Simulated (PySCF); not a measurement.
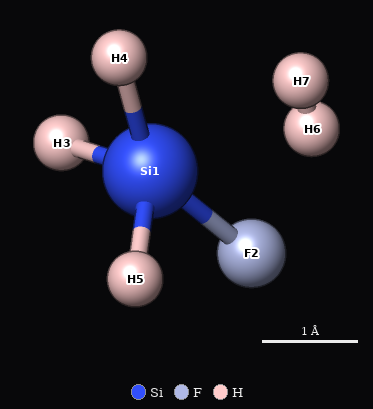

*The structure as given in the input (ball-and-stick view, seen at a tilt; atoms are numbered from 1 in the order of the input).*

## Geometry relaxation, with input and output: SiH$_{5}$F (part 1 of 2)

SiH$_{5}$F, computed with RKS PBE0-D4/def2-TZVP, density fitting (PySCF 2.14.0).

The geometry is a transition state displaced along its imaginary mode. The reaction was set up to form Si1–H7 and F2–H6 and to break Si1–F2 and H6–H7 (atoms counted from 1 in the order of the input); sticks are drawn by distance alone.

Input
```python
import json, numpy as np
from pyscf import gto, scf, dft, mp, cc
EV, BOHR = 27.211386245988, 0.529177210903
mol = gto.M(atom="""
Si -0.309925 -0.317570 0.000689
F 1.275128 -0.576516 0.572910
H -0.169649 -1.324799 -1.078447
H -1.417366 0.596938 -0.621937
H -0.916539 -0.594116 1.324279
H 0.993418 0.908343 0.031180
H 0.544933 1.307619 -0.228675
""", basis="def2-tzvp", charge=0, spin=0, max_memory=7225, verbose=0)
def mean_field(mol, dm=None):
    mf = dft.RKS(mol, xc="pbe0").density_fit()
    mf.conv_tol = 1e-9; mf.grids.level = 4
    mf.kernel(dm0=dm)
    if not mf.converged: mf = mf.newton().run(mf.mo_coeff, mf.mo_occ)
    assert mf.converged
    return mf
def d4(mol):
    from pyscf.dispersion.dftd4 import DFTD4Dispersion
    real = gto.M(atom=[(mol.atom_pure_symbol(i), mol.atom_coord(i)) for i in range(7)], unit='B', charge=mol.charge, spin=None, basis='def2-svp', verbose=0)
    r = DFTD4Dispersion(real, xc="pbe0", atm=True).get_dispersion(grad=True); return r["energy"], r["gradient"]
def energy_and_gradient(mol, dm=None):
    mf = mean_field(mol, dm); e, g = d4(mol)
    return mf, (mf.e_tot + e) * EV, (mf.nuc_grad_method().kernel()[:7] + g) * EV / BOHR
out = {}
# rational-function steps on a BFGS-updated Hessian; the first Hessian (eV/A^2) comes from GFN2-xTB
H = np.load("h0.npy"); x = mol.atom_coords(unit="A").ravel(); dm = old = None; trust = 0.2; steps = []
for it in range(90):
    mol.set_geom_(x.reshape(-1, 3), unit="A"); mf, e, g = energy_and_gradient(mol, dm); g = g.ravel(); dm = mf.make_rdm1()
    print(f"relax step {it + 1}: E = {e:.6f} eV, largest force component {abs(g).max():.4f} eV/A", flush=True); steps.append([e, x.reshape(-1, 3).tolist(), (-g).reshape(-1, 3).tolist()])
    if abs(g).max() < 0.008: out['converged'] = True; break
    if old is not None:
        s, z = x - old[0], g - old[1]
        if s @ z > 1e-8: H = H + np.outer(z, z) / (s @ z) - np.outer(H @ s, H @ s) / (s @ H @ s)
        trust = max(0.03, trust / 2) if e > old[2] + 1e-4 else min(0.35, trust * 1.3)
    w, V = np.linalg.eigh(H); w = np.maximum(abs(w), 0.08); f = V.T @ g; M = np.diag(np.append(w, 0.0)); M[-1, :-1] = M[:-1, -1] = f
    dx = V @ (-f / (w - np.linalg.eigvalsh(M)[0])); big = np.linalg.norm(dx.reshape(-1, 3), axis=1).max(); dx *= min(1, trust / big)
    old = (x, g, e); x = x + dx
out.update(energy=e, forces=steps[-1][2], positions=steps[-1][1], steps=steps)
out['s2'] = mf.spin_square()[0]; out['nelec'] = mol.nelec
print(f"Total energy {out['energy']:.6f} eV, <S^2> {out['s2']:.4f}")
json.dump(out, open("out.json", "w"), default=float)
```

Machine: 4 threads of INTEL XEON PLATINUM @ 2.10GHz, 23 GiB of memory available, shared host.

Command:
```bash
OMP_NUM_THREADS=4 python run.py
```

Log
```
relax step 1: E = -10669.906097 eV, largest force component 4.0439 eV/A
relax step 2: E = -10670.775809 eV, largest force component 1.8462 eV/A
relax step 3: E = -10671.495208 eV, largest force component 0.6485 eV/A
relax step 4: E = -10671.808719 eV, largest force component 1.7207 eV/A
relax step 5: E = -10671.418834 eV, largest force component 4.1598 eV/A
relax step 6: E = -10671.869849 eV, largest force component 1.6494 eV/A
relax step 7: E = -10671.863273 eV, largest force component 2.2263 eV/A
relax step 8: E = -10671.961809 eV, largest force component 0.2841 eV/A
relax step 9: E = -10671.973574 eV, largest force component 0.1821 eV/A
relax step 10: E = -10671.989671 eV, largest force component 0.1699 eV/A
relax step 11: E = -10671.998013 eV, largest force component 0.1011 eV/A
relax step 12: E = -10672.001594 eV, largest force component 0.0604 eV/A
relax step 13: E = -10672.001908 eV, largest force component 0.0565 eV/A
relax step 14: E = -10672.002231 eV, largest force component 0.0386 eV/A
relax step 15: E = -10672.002445 eV, largest force component 0.0123 eV/A
relax step 16: E = -10672.002483 eV, largest force component 0.0139 eV/A
relax step 17: E = -10672.002621 eV, largest force component 0.0225 eV/A
relax step 18: E = -10672.002978 eV, largest force component 0.0187 eV/A
relax step 19: E = -10672.001893 eV, largest force component 0.2926 eV/A
relax step 20: E = -10672.003499 eV, largest force component 0.0262 eV/A
relax step 21: E = -10672.003858 eV, largest force component 0.0192 eV/A
relax step 22: E = -10671.983993 eV, largest force component 0.9757 eV/A
relax step 23: E = -10672.004155 eV, largest force component 0.0213 eV/A
relax step 24: E = -10672.004310 eV, largest force component 0.0124 eV/A
relax step 25: E = -10672.004707 eV, largest force component 0.0977 eV/A
relax step 26: E = -10672.004882 eV, largest force component 0.0416 eV/A
relax step 27: E = -10672.005077 eV, largest force component 0.0365 eV/A
relax step 28: E = -10672.005602 eV, largest force component 0.0707 eV/A
relax step 29: E = -10672.006034 eV, largest force component 0.0880 eV/A
relax step 30: E = -10672.006537 eV, largest force component 0.0266 eV/A
relax step 31: E = -10672.006838 eV, largest force component 0.0759 eV/A
relax step 32: E = -10672.007170 eV, largest force component 0.0408 eV/A
relax step 33: E = -10672.007360 eV, largest force component 0.0343 eV/A
relax step 34: E = -10672.007518 eV, largest force component 0.0065 eV/A
```

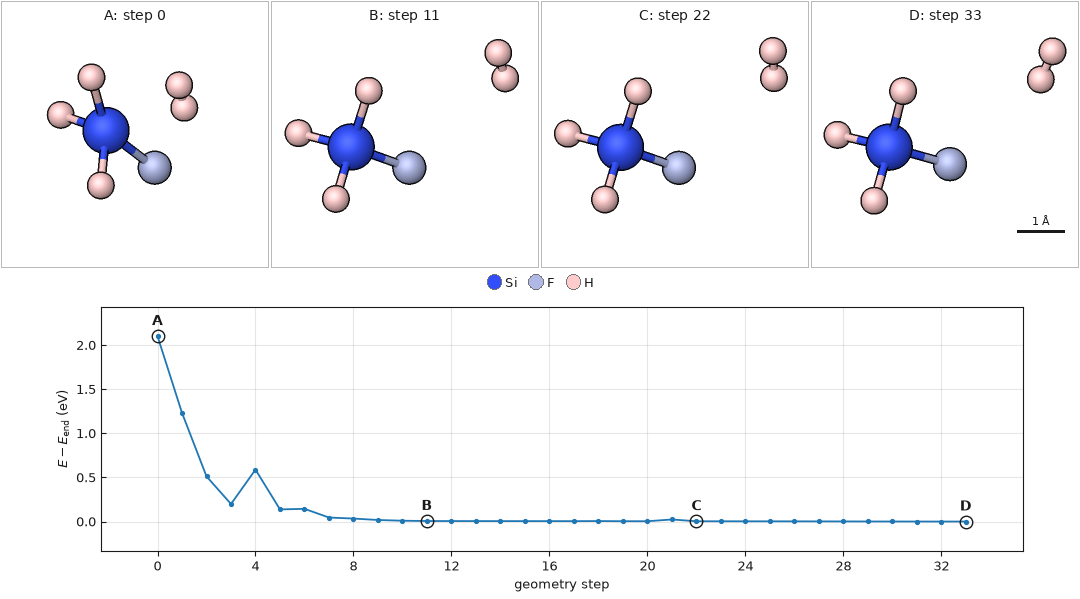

*Frames of the relaxation (ball-and-stick view, seen at a tilt) above the curves, on which the letters mark them (the first geometry is step 0 here and step 1 in the log).*

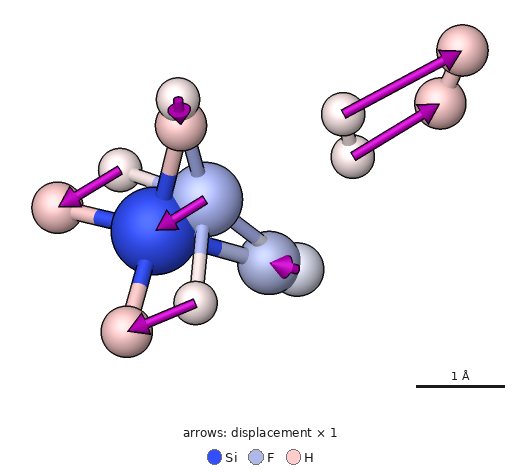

*Start (faint) and end (solid) with the displacements as pink arrows, at true length (ball-and-stick view, seen at a tilt). The two geometries are laid on each other by the best rigid fit.*

H7 moves most after the best rigid fit: 1.54 Å. Largest moves by element: H 1.54 Å, Si 0.68 Å, F 0.39 Å. Among the contacts that change: Si1–F2 1.705 → 1.601 Å, H6–H7 0.654 → 0.747 Å, Si1–H4 1.565 → 1.481 Å. Among the angles that change: F2–Si1–H4 151.6° → 108.3°, F2–Si1–H3 93.0° → 108.2°, H3–Si1–H5 124.2° → 110.6°. The energy falls by 2.101 eV in 33 geometry steps. Largest force component: 4 eV/Å at the start, 0.0065 eV/Å at the end. (Atoms are counted from 1 in the order of the input.)

```
Total energy -10672.007518 eV, <S^2> 0.0000
```

Trajectory as extended XYZ (Å, eV, eV/Å), 34 frames, from step=1 to step=34
```
7
Properties=species:S:1:pos:R:3:forces:R:3 step=1 energy=-10669.90610
Si   -0.3099   -0.3176    0.0007   -0.3874  -1.3417   0.2763
F     1.2751   -0.5765    0.5729   -0.5146  -0.4002  -0.0369
H    -0.1696   -1.3248   -1.0784   -0.2673  -0.0885   0.0234
H    -1.4174    0.5969   -0.6219    1.1109  -0.0745   0.3689
H    -0.9165   -0.5941    1.3243   -0.2338  -0.1322  -0.0985
H     0.9934    0.9083    0.0312    4.0034  -2.0069   1.8461
H     0.5449    1.3076   -0.2287   -3.7123   4.0439  -2.3781
7
Properties=species:S:1:pos:R:3:forces:R:3 step=2 energy=-10670.77581
Si   -0.3168   -0.4248    0.0312   -1.2675  -1.1550  -0.0438
F     1.2002   -0.5678    0.5473    0.6603  -0.2700   0.2865
H    -0.2606   -1.4367   -1.0552   -0.2485  -0.1249   0.1134
H    -1.2257    0.6143   -0.5675    0.4722   0.1038   0.1159
H    -0.9992   -0.7150    1.3184   -0.1717  -0.2045  -0.1412
H     1.0506    1.0608    0.0024    1.8462  -0.1301   0.6098
H     0.5510    1.4690   -0.2760   -1.2907   1.7806  -0.9420
7
Properties=species:S:1:pos:R:3:forces:R:3 step=3 energy=-10671.49521
Si   -0.3746   -0.5748    0.0586    0.0524  -0.3367   0.1225
F     1.1839   -0.5045    0.5219   -0.5966  -0.1731  -0.1316
H    -0.3725   -1.6109   -0.9948   -0.1201  -0.1499   0.0478
H    -1.0680    0.6226   -0.5206    0.2768  -0.2736   0.1696
H    -1.0886   -0.9118    1.3077   -0.0972  -0.1697  -0.0218
H     1.1459    1.2988   -0.0410    0.2147   0.6485  -0.1309
H     0.5743    1.6804   -0.3336    0.2696   0.4560  -0.0561
7
Properties=species:S:1:pos:R:3:forces:R:3 step=4 energy=-10671.80872
Si   -0.4363   -0.7304    0.0870   -1.6535   0.0005  -0.5153
F     1.0483   -0.4666    0.4686    1.7207  -0.2226   0.6033
H    -0.5017   -1.8032   -0.9414    0.0101   0.0533   0.0764
H    -0.9028    0.5750   -0.4545   -0.3289  -0.3130  -0.0069
H    -1.1996   -1.1218    1.3023    0.0569   0.0074  -0.0733
H     1.2961    1.5983   -0.0858   -0.2255   0.4210  -0.1978
H     0.6958    1.9516   -0.3789    0.4212   0.0542   0.1134
7
Properties=species:S:1:pos:R:3:forces:R:3 step=5 energy=-10671.41883
Si   -0.4386   -0.8151    0.1125    4.1598  -1.7091   1.8146
F     1.1538   -0.2541    0.4379   -2.4191  -1.4204  -0.3223
H    -0.3816   -1.9113   -0.8715    0.1189  -0.1492   0.0136
H    -1.0347    0.2556   -0.3984   -1.9274   3.0594  -1.5299
H    -1.0802   -1.2288    1.3735    0.0817  -0.1150   0.1302
H     1.2291    1.8400   -0.1802   -1.2137   0.5972  -0.5577
H     0.5527    2.1198   -0.4748    1.1999  -0.2611   0.4506
7
Properties=species:S:1:pos:R:3:forces:R:3 step=6 energy=-10671.86985
Si   -0.4415   -0.8000    0.1070    1.6494   0.8321   0.2632
F     1.1314   -0.4061    0.4769   -1.5800  -0.6648  -0.2892
H    -0.4173   -1.8712   -0.8956    0.0183  -0.2332  -0.0899
H    -1.0652    0.4177   -0.4570   -0.0706  -0.0552  -0.0054
H    -1.1162   -1.1882    1.3510   -0.0686  -0.1481   0.1885
H     1.2662    1.7632   -0.1452   -0.4768   0.3578  -0.2564
H     0.6435    2.0920   -0.4380    0.5259  -0.0894   0.1896
7
Properties=species:S:1:pos:R:3:forces:R:3 step=7 energy=-10671.86327
Si   -0.4281   -0.7415    0.0937   -2.1239  -1.4688  -0.2167
F     1.0450   -0.5085    0.4813    2.2263   0.4538   0.5561
H    -0.4505   -1.8622   -0.8972   -0.0493   0.2166   0.0596
H    -1.0514    0.4487   -0.4622   -0.1543   0.4407  -0.1813
H    -1.1441   -1.1856    1.3300    0.0253   0.1453  -0.1764
H     1.3072    1.7507   -0.1286    0.0575   0.0840  -0.0078
H     0.7169    2.1004   -0.4177    0.0197   0.1284  -0.0332
7
Properties=species:S:1:pos:R:3:forces:R:3 step=8 energy=-10671.96181
Si   -0.4677   -0.7862    0.0953    0.2841  -0.0793   0.1136
F     1.0674   -0.5192    0.4927   -0.1996  -0.0680  -0.0424
H    -0.4755   -1.8724   -0.9110   -0.0537  -0.0123  -0.0109
H    -1.0497    0.4526   -0.4629   -0.0330   0.0052  -0.0117
H    -1.1744   -1.1899    1.3323   -0.0535  -0.0135  -0.0147
H     1.3380    1.7766   -0.1267    0.0028   0.0741  -0.0216
H     0.7547    2.1392   -0.4179    0.0539   0.0946  -0.0124
7
Properties=species:S:1:pos:R:3:forces:R:3 step=9 energy=-10671.97357
Si   -0.4679   -0.8147    0.1039    0.0085   0.1821  -0.0537
F     1.0599   -0.5230    0.4900   -0.0485  -0.1351   0.0266
H    -0.4973   -1.8969   -0.9070    0.0078  -0.0155   0.0062
H    -1.0378    0.4406   -0.4544   -0.0197  -0.1471   0.0386
H    -1.1931   -1.2173    1.3310    0.0077  -0.0151   0.0085
H     1.3628    1.8285   -0.1352    0.0053   0.0515  -0.0140
H     0.7798    2.1916   -0.4260    0.0392   0.0806  -0.0126
7
Properties=species:S:1:pos:R:3:forces:R:3 step=10 energy=-10671.98967
Si   -0.4929   -0.8409    0.1040   -0.1323   0.1699  -0.0945
F     1.0333   -0.5823    0.4985    0.1024  -0.0485   0.0467
H    -0.5380   -1.9112   -0.9158    0.0063  -0.0589  -0.0079
H    -1.0496    0.4198   -0.4510    0.0083  -0.0838   0.0272
H    -1.2325   -1.2310    1.3239   -0.0087  -0.0462   0.0415
H     1.4369    1.9006   -0.1354   -0.0107   0.0261  -0.0112
H     0.8658    2.2819   -0.4277    0.0359   0.0421  -0.0018
7
Properties=species:S:1:pos:R:3:forces:R:3 step=11 energy=-10671.99801
Si   -0.5243   -0.8612    0.0995   -0.0743  -0.1011   0.0101
F     1.0085   -0.6443    0.5080   -0.0378  -0.0079  -0.0067
H    -0.5927   -1.9441   -0.9138    0.0352   0.0641  -0.0026
H    -1.0553    0.4107   -0.4498    0.0227  -0.0487   0.0240
H    -1.2815   -1.2734    1.3089    0.0446   0.0660  -0.0194
H     1.5286    1.9826   -0.1316   -0.0177   0.0073  -0.0076
H     0.9764    2.3902   -0.4254    0.0280   0.0192   0.0027
7
Properties=species:S:1:pos:R:3:forces:R:3 step=12 energy=-10672.00159
Si   -0.5517   -0.8920    0.1017    0.0604   0.0110   0.0019
F     0.9837   -0.6994    0.5146   -0.0254   0.0064  -0.0151
H    -0.6202   -1.9593   -0.9242   -0.0151  -0.0006   0.0093
H    -1.0601    0.3885   -0.4425    0.0038  -0.0034  -0.0051
H    -1.3059   -1.2732    1.3170   -0.0265  -0.0230   0.0114
H     1.5938    2.0354   -0.1344   -0.0490   0.0222  -0.0218
H     1.0542    2.4606   -0.4297    0.0518  -0.0141   0.0202
```

The PBE0-D4/def2-TZVP run behind this (7 atoms in its input) took 87 s of wall time on 4 threads of Intel Xeon Platinum 8581C. The machine was shared, so the time is rough.
